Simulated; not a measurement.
# CsGd3Ta: from a guess to a relaxed structure

The task: take a trial cell of CsGd3Ta to zero force and stress.

Program: an electronic-structure code. Level of theory: DFT PBE, scalar-relativistic, plane waves, PAW. These are calculated values, not measurements.

1 further run of the same task is left out (for a known fault of the program).

### 1 Starting point

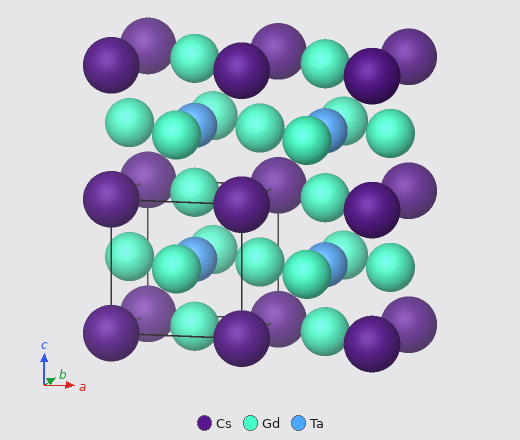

Start, viewed slightly off an axis; caesium purple, gadolinium teal, tantalum blue. 2×1×2 cells are drawn. Atoms on the faces are drawn again on the opposite ones.

Structure file:

```
CELL_PARAMETERS angstrom
5.17157 0.00000 0.00000
0.00000 5.17157 0.00000
0.00000 0.00000 5.17157
ATOMIC_POSITIONS crystal
Cs 0.00000 0.00000 0.00000
Gd 0.00000 0.50000 0.50000
Gd 0.50000 0.00000 0.50000
Gd 0.50000 0.50000 0.00000
Ta 0.50000 0.50000 0.50000
```

Recipe of the guess: species swapped into a database cell of TmBPd3 (Pm-3m, No. 221), with Cs on the Tm sites, Ta on the B sites and Gd on the Pd sites. The dimensions are guesses.

### 2 The guess as it stands, on a coarse mesh

input.yaml

```yaml
crystal:
  lattice:
    - [5.17157028, 0.0, 0.0]
    - [0.0, 5.17157028, 0.0]
    - [0.0, 0.0, 5.17157028]
  atoms:
    - { symbol: Cs, position: [0.0, 0.0, 0.0] }
    - { symbol: Gd, position: [0.0, 0.5, 0.5], spin: 7.0 }
    - { symbol: Gd, position: [0.5, 0.0, 0.5], spin: 7.0 }
    - { symbol: Gd, position: [0.5, 0.5, 0.0], spin: 7.0 }
    - { symbol: Ta, position: [0.5, 0.5, 0.5] }
basis:
  ecutwfc: 420
kpoints:
  mp_grid: { grid: [4, 4, 4] }
hamiltonian:
  xc: pbe
scf:
  occupations: { method: gaussian, width: 0.1 }
  lower_state_search: "off"
output:
  forces: true
  stress: true
  eigenvalues: true
  populations: true
magnetization:
  spin_polarized: true
```

Launch:

```sh
$ dft run input.yaml --threads 1 --pin off --max-ram 2048MiB --backend cpu --events-out ev --progress --plain --runs-dir out
```

The program printed, cut to the lines that bear on the results:

```text
Warning: RAYON_NUM_THREADS=1 ignored (pool sized by the plan → 1); use --threads N
Gd: projections on atomic orbitals take those of the free atom [Kr 4d10] 4f7 5s2 5p6 5d1 6s2, of charge +0.00 (hamiltonian.pseudopotentials.projection_atoms); the dataset's partial waves leave at most 2.5e-4 of an orbital's norm unspanned inside its sphere
[...]
Pseudopotentials: kind: paw
Pseudopotential: Cs, paw, valence charge 9, recommended cutoff 420 eV (normal), Cs.paw
Pseudopotential: Gd, paw, valence charge 18, recommended cutoff 420 eV (normal), Gd.paw
Pseudopotential: Ta, paw, valence charge 13, recommended cutoff 420 eV (normal), Ta.paw
Functional definition: PBE
[...]
Crystal: 5 atoms, lattice volume = 138.314 Å³
Basis set: ecut = 420 eV, 2721 PW (Γ), exchange–correlation on 72×72×72 points (8 copies of the dense FFT grid, shifted against one another)
Bands: 59, of which v1, the nominal top of the filled ones, is band 38 counted from 1 (37 counted from 0)
Symmetry: 48 space group operations
Space group: Pm-3m (ITA 221), of the structure as read, at distance tolerance 5.2e-5 Å
Magnetic group: BNS 221.92 (UNI 1594), of the structure as read, at distance tolerance 5.2e-5 Å
k-points: 10 of 64
[...]
Starting moments: Σ|m| = 21 μB on 3 of 5 sites
[...]
SCF converged after 17 iterations
Magnetization: 22.2419 μB (49.1210 up, 26.8790 down)
Absolute magnetization: 22.3378 μB (∫|ρ↑−ρ↓|, with the PAW one-centre terms)
Spin contamination: 0.0788 ħ² per cell (⟨S²⟩ above its minimum at these occupations)
Per-site moments (μB) at R_I (Å): [(0.10260242508782028, 1.50845162092796), (6.929392797346605, 1.0666363702500001), (6.9293927973466065, 1.0666363702500001), (6.929392797346602, 1.0666363702500001), (0.04839301928290606, 1.0666363702500001)]
Free energy (F): -43593.991343 eV
[...]
E sigma→0 (E₀):  -43593.981396 eV
Entropy (-TS):   -0.019895 eV (-3.979 meV/atom)
Fermi energy:    14.003523 eV
[...]
--- Forces (eV/Å), atoms counted from 1 ---
  atom   1  Cs     0.00000000     0.00000000     0.00000000
  atom   2  Gd     0.00000000     0.00000000    -0.00000000
  atom   3  Gd     0.00000000    -0.00000000     0.00000000
  atom   4  Gd     0.00000000    -0.00000000     0.00000000
  atom   5  Ta     0.00000000     0.00000000    -0.00000000
[...]
--- Stress (GPa, compression-positive) ---
       17.571733      -0.000000       0.000000
       -0.000000      17.571733       0.000000
        0.000000       0.000000      17.571733
  P = ⅓ Tr σ = 17.5717 GPa (175.717 kbar)
--- Band table (eV; the first three rows and the last of 20) ---
[...]
--- Löwdin populations: 5 sites ---
  site symbol       q [e]    m [muB]
     0     Cs      8.2176     0.0730
     1     Gd     18.1886     7.3633
     2     Gd     18.1886     7.3633
     3     Gd     18.1886     7.3633
     4     Ta     12.9088     0.0312
  spilling = 0.004050 (of n_electrons = 76.000000)
```

It took 23 s on 1 thread of Arm Neoverse V1, shared host; peak memory 0.51 GiB.

By site:

```tsv
atom	moment in the atom's sphere (μB)	Löwdin electrons
Cs1	0.10	8.22
Gd2	6.93	18.19
Gd3	6.93	18.19
Gd4	6.93	18.19
Ta5	0.05	12.91
```

The Löwdin counts miss 0.31 of the 76 electrons, which the atomic orbitals do not span, so they are no charges.

Read-out: pressure 17.6 GPa, largest force 0.00 eV/Å, gap on this mesh none (metal). A cheap, loose relaxation comes first.

### 3 A loose first relaxation

Changes to input.yaml since step 2:

```diff
@@ -27 +27,6 @@
   spin_polarized: true
+relax:
+  adjacent_minimum: "off"
+  f_tol: 0.04
+  max_steps: 70
+  cell: { stress_tol: 0.4 }
```

Launch:

```sh
$ dft run input.yaml --threads 1 --pin off --max-ram 2048MiB --backend cpu --events-out ev --progress --plain --runs-dir out
```

The program printed:

```text
Warning: RAYON_NUM_THREADS=1 ignored (pool sized by the plan → 1); use --threads N
Gd: projections on atomic orbitals take those of the free atom [Kr 4d10] 4f7 5s2 5p6 5d1 6s2, of charge +0.00 (hamiltonian.pseudopotentials.projection_atoms); the dataset's partial waves leave at most 2.5e-4 of an orbital's norm unspanned inside its sphere
Engine: dft, aarch64-unknown-linux-gnu
[... 5 set-up lines as earlier in the session ...]
  parameter kappa = 0.804
  parameter beta = 0.06672455060314922
  exchange = pbe_x(kappa = kappa, mu = beta*pi^2/3)
  correlation = pbe_c(beta = beta)
Crystal: 5 atoms, lattice volume = 138.314 Å³
Basis set: ecut = 420 eV, 2721 PW (Γ), exchange–correlation on 72×72×72 points (8 copies of the dense FFT grid, shifted against one another)
Bands: 59, of which v1, the nominal top of the filled ones, is band 38 counted from 1 (37 counted from 0)
[... 2 set-up lines as earlier in the session ...]
Magnetic group: BNS 221.92 (UNI 1594), of the structure as read, at distance tolerance 5.2e-5 Å
k-points: 10 of 64
Non-local potential: Cs, projectors of the file, l = 0: 3, l = 1: 2, l = 2: 2, l = 3: 2
Non-local potential: Gd, projectors of the file, l = 0: 3, l = 1: 2, l = 2: 2, l = 3: 3
Non-local potential: Ta, projectors of the file, l = 0: 3, l = 1: 2, l = 2: 2, l = 3: 1
PAW form: soft (Blöchl's): semilocal exchange-correlation on the pseudo side does not see the compensation charge
PAW one-centre angular grid: Cs, 194 points (default); XC on 64 Gauss nodes
PAW one-centre angular grid: Gd, 590 points (default); XC on 64 Gauss nodes
PAW one-centre angular grid: Ta, 590 points (default); XC on 64 Gauss nodes
Initial density: superposition of atomic densities (chi_scale 0.1, normalization cell, long waves kept (reshape's long-wave potential 0.00 eV rms))
Starting moments: Σ|m| = 21 μB on 3 of 5 sites
Initial wavefunctions: pseudopotential atomic-orbital guess
Functional: x = pbe(κ = 0.804, μ = 0.2195149727645171), c = pbe(β = 0.06672455060314922)
SCF iter   1: F=—  HF=-43592.067331 eV  |F-HF|=—  |Δ(HF+E_count)|=         —  Δρ=2.54e-1 (↑1.80e-1 ↓2.54e-1)  dr2=3.40e1  dr2_m=5.78e1  M=23.333 μB ∫|m|=23.487 μB  β_m=1.00  ethr=3.10e-3  ⟨swp⟩=6.3  Hψ=4300  notcnv=0
preconditioner: auto → Kerker (q_TF=auto, 2.469 Å⁻¹)  [metal: Δε(μ)=0.058 eV  Ē_g=10.575 eV  σ=0.100 eV  W_gap=0.31  n_scr=32 (ndim 8)  ℏωp=24.9 eV  f_vac=0.000  D(μ)=4.04/eV (n_scr^D=26)]
spin=Collinear: Kerker preconditioning applied to the charge; magnetization (m = ρ↑ − ρ↓) channel mixes plain (no charge-response kernel on spin).
SCF iter   2: F=—  HF=-43577.833916 eV  |F-HF|=—  |Δ(HF+E_count)|=    1.42e1  Δρ=2.32e-2 (↑2.17e-2 ↓2.32e-2)  dr2=9.66e0  dr2_m=1.08e-1  M=21.953 μB ∫|m|=22.089 μB  β_m=0.30  ethr=3.10e-3  ⟨swp⟩=3.3  Hψ=2775  notcnv=0  defer=106
SCF iter   3: F=—  HF=-43586.727947 eV  |F-HF|=—  |Δ(HF+E_count)|=    8.89e0  Δρ=4.06e-2 (↑1.43e-2 ↓4.06e-2)  dr2=5.85e0  dr2_m=3.62e-1  M=22.910 μB ∫|m|=23.093 μB  β_m=1.00  ethr=3.10e-3  ⟨swp⟩=3.5  Hψ=2683  notcnv=0  defer=103
SCF iter   4: F=—  HF=-43589.097001 eV  |F-HF|=—  |Δ(HF+E_count)|=    2.37e0  Δρ=1.00e-2 (↑9.98e-3 ↓1.00e-2)  dr2=6.13e-1  dr2_m=5.41e-3  M=22.640 μB ∫|m|=22.764 μB  β_m=0.30  ethr=3.10e-3  ⟨swp⟩=3.2  Hψ=2211  notcnv=0  defer=91
SCF iter   5: F=—  HF=-43591.614473 eV  |F-HF|=—  |Δ(HF+E_count)|=    2.52e0  Δρ=8.53e-3 (↑4.08e-3 ↓8.53e-3)  dr2=2.22e-1  dr2_m=1.26e-2  M=22.377 μB ∫|m|=22.466 μB  β_m=0.30  ethr=8.07e-4  ⟨swp⟩=2.6  Hψ=2269  notcnv=0  defer=95
SCF iter   6: F=—  HF=-43592.841782 eV  |F-HF|=—  |Δ(HF+E_count)|=    1.23e0  Δρ=4.91e-3 (↑4.91e-3 ↓3.28e-3)  dr2=3.81e-2  dr2_m=1.26e-2  M=22.410 μB ∫|m|=22.508 μB  β_m=1.00  ethr=2.92e-4  ⟨swp⟩=3.0  Hψ=2281  notcnv=0  defer=95
SCF iter   7: F=—  HF=-43593.410883 eV  |F-HF|=—  |Δ(HF+E_count)|=   5.69e-1  Δρ=3.31e-3 (↑1.29e-3 ↓3.31e-3)  dr2=1.61e-2  dr2_m=5.29e-3  M=22.376 μB ∫|m|=22.467 μB  β_m=1.00  ethr=5.01e-5  ⟨swp⟩=2.5  Hψ=2287  notcnv=0  defer=95
SCF iter   8: F=—  HF=-43593.670511 eV  |F-HF|=—  |Δ(HF+E_count)|=   2.60e-1  Δρ=1.51e-3 (↑1.11e-3 ↓1.51e-3)  dr2=7.97e-3  dr2_m=1.54e-4  M=22.314 μB ∫|m|=22.403 μB  β_m=1.00  ethr=2.12e-5  ⟨swp⟩=2.0  Hψ=2013  notcnv=0  defer=95
SCF iter   9: F=—  HF=-43593.828164 eV  |F-HF|=—  |Δ(HF+E_count)|=   1.58e-1  Δρ=6.89e-4 (↑5.99e-4 ↓6.89e-4)  dr2=2.00e-3  dr2_m=3.84e-5  M=22.276 μB ∫|m|=22.363 μB  β_m=0.30  ethr=1.05e-5  ⟨swp⟩=2.1  Hψ=1976  notcnv=0  defer=96
Mixer restart at iter 9: flushing history
spin-set hold released at iteration 9 (site moments contracting): the magnetisation degrees of freedom join the quasi-Newton model from the next iteration; the mixer history was flushed
SCF iter  10: F=—  HF=-43593.909296 eV  |F-HF|=—  |Δ(HF+E_count)|=   8.11e-2  Δρ=7.66e-4 (↑5.26e-4 ↓7.66e-4)  dr2=2.07e-3  dr2_m=5.36e-5  M=22.274 μB ∫|m|=22.362 μB  β_m=0.65  ethr=2.63e-6  ⟨swp⟩=2.0  Hψ=1974  notcnv=0  defer=96
SCF iter  11: F=—  HF=-43593.991524 eV  |F-HF|=—  |Δ(HF+E_count)|=   8.22e-2  Δρ=2.28e-4 (↑9.54e-5 ↓2.28e-4)  dr2=2.05e-4  dr2_m=1.67e-5  M=22.257 μB ∫|m|=22.348 μB  β_m=0.75  ethr=2.63e-6  ⟨swp⟩=2.0  Hψ=2066  notcnv=0  defer=96
SCF iter  12: F=—  HF=-43593.991578 eV  |F-HF|=—  |Δ(HF+E_count)|=   5.44e-5  Δρ=4.12e-4 (↑3.01e-4 ↓4.12e-4)  dr2=7.59e-4  dr2_m=7.73e-6  M=22.255 μB ∫|m|=22.347 μB  β_m=0.59  ethr=2.69e-7  ⟨swp⟩=2.1  Hψ=2062  notcnv=0  defer=96
SCF iter  13: F=—  HF=-43593.991361 eV  |F-HF|=—  |Δ(HF+E_count)|=   2.17e-4  Δρ=1.05e-4 (↑5.43e-5 ↓1.05e-4)  dr2=3.99e-5  dr2_m=4.64e-6  M=22.251 μB ∫|m|=22.341 μB  β_m=0.71  ethr=2.69e-7  ⟨swp⟩=2.1  Hψ=1894  notcnv=0  defer=91
SCF iter  14: F=—  HF=-43593.991333 eV  |F-HF|=—  |Δ(HF+E_count)|=   2.76e-5  Δρ=6.33e-5 (↑2.94e-5 ↓6.33e-5)  dr2=1.04e-5  dr2_m=1.52e-6  M=22.247 μB ∫|m|=22.337 μB  β_m=0.86  ethr=5.25e-8  ⟨swp⟩=2.0  Hψ=1878  notcnv=0  defer=91
SCF iter  15: F=—  HF=-43593.991342 eV  |F-HF|=—  |Δ(HF+E_count)|=   9.04e-6  Δρ=1.15e-5 (↑9.11e-6 ↓1.15e-5)  dr2=5.66e-7  dr2_m=7.49e-8  M=22.243 μB ∫|m|=22.334 μB  β_m=0.93  ethr=1.36e-8  ⟨swp⟩=2.1  Hψ=1836  notcnv=0  defer=91
SCF iter  16: F=—  HF=-43593.991343 eV  |F-HF|=—  |Δ(HF+E_count)|=   7.86e-7  Δρ=8.61e-6 (↑3.86e-6 ↓8.61e-6)  dr2=2.36e-7  dr2_m=1.41e-8  M=22.242 μB ∫|m|=22.333 μB  β_m=0.96  ethr=7.44e-10  ⟨swp⟩=2.4  Hψ=1856  notcnv=0  defer=91
iter 17 did not close the SCF: its close was put off until two iterations running show no level that it waits for move by more than its bar (scf_convergence_deferred on its scf_iter line)
SCF iter  17: F=-43593.991343 eV  HF=-43593.991343 eV  |F-HF|=9.53e-9  |Δ(HF+E_count)|=   5.44e-8  Δρ=1.54e-6 (↑1.00e-6 ↓1.54e-6)  dr2=1.50e-8  dr2_m=3.83e-10  M=22.242 μB ∫|m|=22.332 μB  β_m=0.91  ethr=1.32e-10  ⟨swp⟩=13.6  Hψ=6061  notcnv=0
iter 18 did not close the SCF: its close was put off until two iterations running show no level that it waits for move by more than its bar (scf_convergence_deferred on its scf_iter line)
SCF iter  18: F=-43593.991343 eV  HF=-43593.991343 eV  |F-HF|=3.71e-10  |Δ(HF+E_count)|=   1.36e-9  Δρ=7.92e-7 (↑3.39e-7 ↓7.92e-7)  dr2=1.80e-9  dr2_m=1.08e-10  M=22.242 μB ∫|m|=22.332 μB  β_m=0.95  ethr=1.97e-11  ⟨swp⟩=2.0  Hψ=3368  notcnv=0
SCF iter  19: F=-43593.991343 eV  HF=-43593.991343 eV  |F-HF|=2.91e-11  |Δ(HF+E_count)|=  3.20e-10  Δρ=1.19e-7 (↑7.15e-8 ↓1.19e-7)  dr2=6.51e-11  dr2_m=3.36e-12  M=22.242 μB ∫|m|=22.332 μB  ethr=2.37e-12  ⟨swp⟩=1.5  Hψ=2956  notcnv=0
SCF 1 converged in 19 iterations: F = -43593.991343 eV  dr2 = 6.51e-11
relax step   1: F+E_penalty+E_count = -43593.99134324 eV  Δ(F+E_penalty+E_count) = +0.000e0 eV  max|allowed force component| = 3.581e-29 eV/Å  Δτ_max = 0.0000 Å  P = +17.572 GPa  Ω = 138.314 Å³  (19 SCF iters, dr2 threshold 1.00e-7 eV, accepted)
[... from here on, the SCF cycles and remarks between the steps are left out ...]
relax step   2: F+E_penalty+E_count = -43595.61483461 eV  Δ(F+E_penalty+E_count) = -1.623e0 eV  max|allowed force component| = 3.040e-29 eV/Å  Δτ_max = 0.0000 Å  P = +7.968 GPa  Ω = 159.545 Å³  energy of the carried Pulay correction = -4.115e-3 eV  (11 SCF iters, dr2 threshold 5.00e-7 eV, accepted)
relax step   3: F+E_penalty+E_count = -43596.25974408 eV  Δ(F+E_penalty+E_count) = -6.449e-1 eV  max|allowed force component| = 1.746e-29 eV/Å  Δτ_max = 0.0000 Å  P = +1.448 GPa  Ω = 182.723 Å³  energy of the carried Pulay correction = -7.991e-3 eV  (13 SCF iters, dr2 threshold 5.00e-7 eV, accepted)
relax step   4: F+E_penalty+E_count = -43596.28730888 eV  Δ(F+E_penalty+E_count) = -2.756e-2 eV  max|allowed force component| = 1.554e-29 eV/Å  Δτ_max = 0.0000 Å  P = +0.069 GPa  Ω = 188.804 Å³  energy of the carried Pulay correction = -8.919e-3 eV  (10 SCF iters, dr2 threshold 5.00e-7 eV, accepted)
relax step   5: F+E_penalty+E_count = -43596.36240681 eV  Δ(F+E_penalty+E_count) = -7.510e-2 eV  max|allowed force component| = 2.382e-29 eV/Å  Δτ_max = 0.0000 Å  P = +0.837 GPa  Ω = 188.804 Å³  stress off target by 8.37e-1 GPa  SCF on the basis re-selected at this cell (its energy is not comparable with the rows above)  (7 SCF iters)
relax step   6: F+E_penalty+E_count = -43596.37415525 eV  Δ(F+E_penalty+E_count) = -1.175e-2 eV  max|allowed force component| = 1.459e-29 eV/Å  Δτ_max = 0.0000 Å  P = +0.200 GPa  Ω = 192.652 Å³  energy of the carried Pulay correction = -5.764e-4 eV  (8 SCF iters, dr2 threshold 5.00e-7 eV, accepted)
relax step   7: F+E_penalty+E_count = -43596.37466436 eV  Δ(F+E_penalty+E_count) = -5.091e-4 eV  max|allowed force component| = 7.652e-30 eV/Å  Δτ_max = 0.0000 Å  P = +0.198 GPa  Ω = 192.652 Å³  stress off target by 1.98e-1 GPa  SCF on the basis re-selected at this cell (its energy is not comparable with the rows above)  (6 SCF iters)
basis re-selected at this cell: Δ(F+E_penalty+E_count) = -5.091e-4 eV, ΔP = -0.002 GPa vs the last step (what re-selecting the basis moved, of the pressure what is left beyond the Pulay correction that the steps carried, after the strain that the cell walked since its last selection, with what the two solves' SCF thresholds leave and, on support functions, any second-order correction that the steps lacked; it is no measure of the basis error at this ecutwfc). This SCF's stress stands 1.98e-1 GPa from its target on what of the cell is left free (relax.cell.stress_tol is 4.00e-1 GPa) and its largest allowed force component is 7.65e-30 eV/Å (relax.f_tol is 4.00e-2 eV/Å): within both
SCF converged after 6 iterations
Magnetization: 22.8948 μB (49.4474 up, 26.5526 down)
Absolute magnetization: 22.9831 μB (∫|ρ↑−ρ↓|, with the PAW one-centre terms)
Spin contamination: 0.0796 ħ² per cell (⟨S²⟩ above its minimum at these occupations)
Per-site moments (μB) at R_I (Å): [(0.13831284082343756, 1.6846131655864447), (7.048874652817901, 1.191201393062311), (7.048874652817901, 1.191201393062311), (7.048874652817908, 1.191201393062311), (0.1264240159751844, 1.191201393062311)]
Free energy (F): -43596.374664 eV
Harris-Foulkes:  -43596.374664 eV  (|F-HF|=6.10e-9)
Internal energy: -43596.363671 eV  (E = F + TS)
E sigma→0 (E₀):  -43596.369167 eV
Entropy (-TS):   -0.010994 eV (-2.199 meV/atom)
Fermi energy:    9.450279 eV
--- Per-component energies (eV) ---
  E_band       = -486.022766
  E_kinetic    = 1709.766754
  E_local      = -9385.119746  (includes V_loc(G=0)·N_el)
  E_nonlocal   = 924.952291
  E_hartree    = 3898.623047
  E_xc         = -1086.732698
  E_vxc        = -1081.866510  (∫ρ·V_xc dr)
  E_paw        = -32816.268546  (= ΣΔE_a)
  E_vpaw       = -450.999484  (= ΣTr[D̂ρ^β])
  E_aug_tail   = 0.000149  (compensation charges beyond the density's cutoff)
  E_ewald      = -6841.584920
  E_smearing   = -0.010994  (= −TS)
  E_closure    = -0.000000  (closes the sum)
  Σ components = -43596.374664   (vs F -43596.374664, Δ=0.00e0)
--- Forces (eV/Å), atoms counted from 1 ---
  atom   1  Cs     0.00000000     0.00000000    -0.00000000
  atom   2  Gd     0.00000000    -0.00000000     0.00000000
  atom   3  Gd     0.00000000     0.00000000    -0.00000000
  atom   4  Gd     0.00000000    -0.00000000    -0.00000000
  atom   5  Ta    -0.00000000    -0.00000000    -0.00000000
  max |Σ_I F_I| component: 2.08e-29 eV/Å
--- Stress (GPa, compression-positive) ---
        0.197504      -0.000000      -0.000000
       -0.000000       0.197504       0.000000
       -0.000000       0.000000       0.197504
  P = ⅓ Tr σ = 0.1975 GPa (1.975 kbar)
--- Band table (eV; the first three rows and the last of 20) ---
  k-point 0 ↑: bands = ["-57.6834", "-35.8044", "-35.7941", "-35.7941", "-24.3108", "-24.3108", "-24.3108", "-13.3240", "-13.3240", "-13.3240", "-13.2897", "-13.2897", "-13.2897", "-13.0788", "-13.0788", "-13.0788", "-13.0077", "0.0607", "0.0607", "0.0607", "4.6726", "4.6726", "4.6726", "4.6824", "4.6824", "4.6824", "4.7658", "4.7890", "4.7890", "4.7890", "4.8100", "4.8100", "4.8156", "4.8617", "4.8617", "4.8617", "4.8679", "4.8679", "4.8679", "4.8803", "4.8803", "4.8803", "7.5583", "7.5583", "7.5583", "7.7631", "7.7631", "7.8104", "8.5533", "8.5533", "10.8003", "10.8003", "10.8003", "11.2065", "11.2065", "11.2065", "13.1208", "13.3205", "13.3205"]
[... 3 lines left out ...]
--- Relaxed structure (5 steps of the walk, 5 accepted, 2 SCFs on fresh bases) ---
  F+E_penalty+E_count = -43596.37466436 eV   max|allowed force component| = 7.652e-30 eV/Å   (the final SCF, on the basis selected at the relaxed cell)
  cell:  # Å, volume = 192.6521 Å³
    - [5.77552190575666, 3.61312482275147e-33, -6.997545464606957e-33]
    - [3.356334163499839e-33, 5.77552190575666, 0.0]
    - [-6.483964146103695e-33, 0.0, 5.77552190575666]
  atoms:
    - { symbol: Cs, position: [5.027497035092236e-35, 4.383542939398798e-36, 7.758483078942749e-38] }
    - { symbol: Gd, position: [-2.0909111897138856e-35, 0.5, 0.5] }
    - { symbol: Gd, position: [0.5, -1.4353193695067932e-36, 0.5] }
    - { symbol: Gd, position: [0.5, 0.5, -5.043014001080111e-37] }
    - { symbol: Ta, position: [0.5, 0.5, 0.5] }
--- Löwdin populations: 5 sites ---
  site symbol       q [e]    m [muB]
     0     Cs      8.5933     0.0805
     1     Gd     17.9907     7.5138
     2     Gd     17.9907     7.5138
     3     Gd     17.9907     7.5138
     4     Ta     13.1156     0.1432
  spilling = 0.004199 (of n_electrons = 76.000000)
```

Wall time 2.2 min (1 thread of Arm Neoverse V1, shared host); peak memory 0.59 GiB.

The steps of the relaxation:

```csv
step,E - E(step 1) (eV/cell),largest force component (eV/Å),pressure (GPa),volume (Å³)
1,0.0000,0.0000,17.57,138.31
2,-1.6235,0.0000,7.97,159.54
3,-2.2684,0.0000,1.45,182.72
4,-2.2960,0.0000,0.07,188.80
5,-2.3711,0.0000,0.84,188.80
6,-2.3828,0.0000,0.20,192.65
7,-2.3833,0.0000,0.20,192.65
```

Step 1 is the start. Steps 5, 7 each repeat the geometry before them on a plane-wave basis chosen anew, so the energy can jump there without any move.

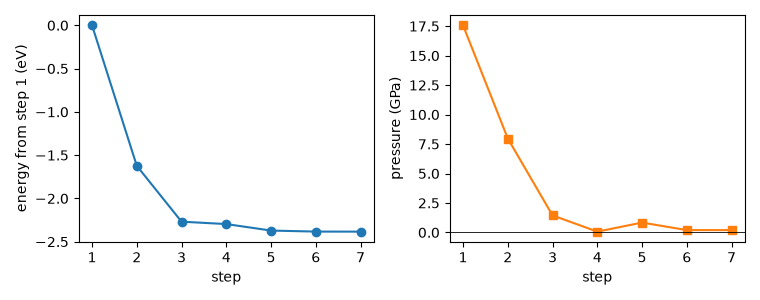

Energy and pressure along the relaxation.

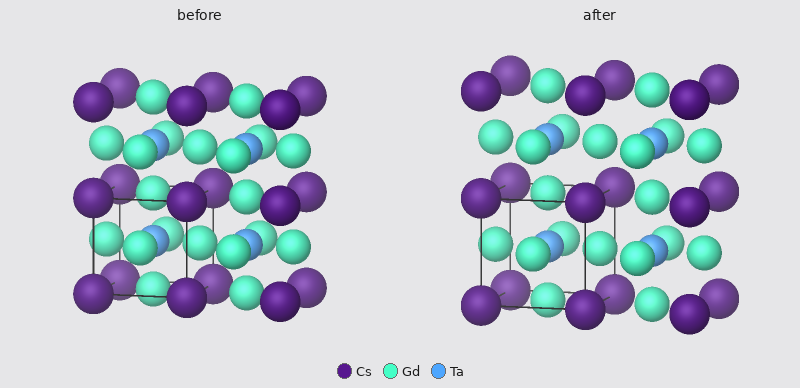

Before and after, at one scale.

|  | before | after | change |
| --- | --- | --- | --- |
| a (Å) | 5.172 | 5.776 | +11.7 % |
| b (Å) | 5.172 | 5.776 | +11.7 % |
| c (Å) | 5.172 | 5.776 | +11.7 % |
| volume (Å³/atom) | 27.66 | 38.53 | +39.3 % |
| shortest distance (Å) | 2.586 | 2.888 | +11.7 % |
| space group (0.01 Å) | Pm-3m | Pm-3m | same |

Forces and stress were held to the start's 48 operations: a distortion of lower symmetry was not tested.

Per atom:

```tsv
atom	moment in the atom's sphere (μB)	Löwdin electrons
Cs1	0.14	8.59
Gd2	7.05	17.99
Gd3	7.05	17.99
Gd4	7.05	17.99
Ta5	0.13	13.12
```

The Löwdin counts miss 0.32 of the 76 electrons, which the atomic orbitals do not span, so they are no charges.

(Continued in part 2 of 2.)
